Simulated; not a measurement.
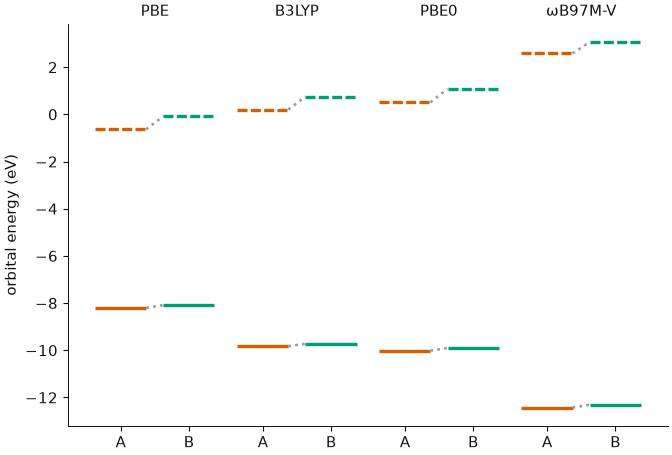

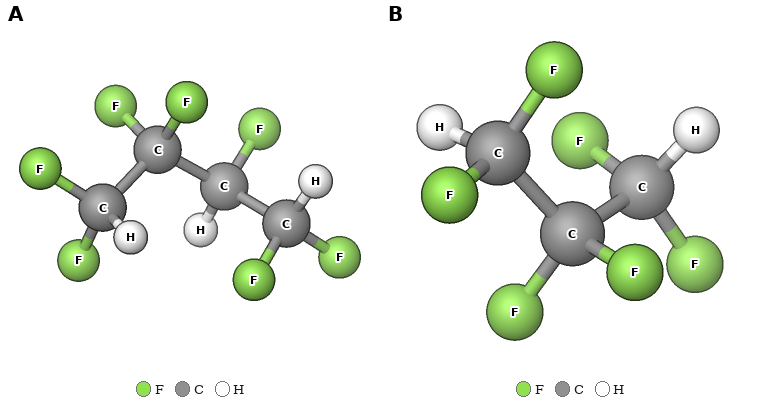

One change: A, C₄H₃F₇ (SMILES FC(F)[C@H](F)C(F)(F)C(F)F), becomes B, C₃H₂F₆ (SMILES FC(F)C(F)(F)C(F)F). CHF₂ (bound through C) on C is replaced by F. HOMO (solid) and LUMO (dashed) computed in def2-TZVPP at PBE0-D4/def2-TZVP geometries, both minima by their frequencies, gas phase. Empty levels above zero depend strongly on the basis.

Q: What does the change do to HOMO and LUMO?

A: PBE: the HOMO rises by 0.11 eV, the LUMO rises by 0.55 eV, and the separation goes from 7.57 to 8.01 eV. B3LYP: the HOMO rises by 0.11 eV, the LUMO rises by 0.55 eV, and the separation goes from 10.03 to 10.47 eV. PBE0: the HOMO rises by 0.11 eV, the LUMO rises by 0.57 eV, and the separation goes from 10.53 to 10.99 eV. ωB97M-V: the HOMO rises by 0.12 eV, the LUMO rises by 0.48 eV, and the separation goes from 15.01 to 15.38 eV.

Q: Do the functionals agree on the effect?

A: They agree on the direction for both levels; the HOMO shift lies between 0.11 and 0.12 eV and the LUMO shift between 0.48 and 0.57 eV, while the separations themselves differ by up to 7.4 eV between functionals.

Known limits of this run: one conformer of each flexible molecule.
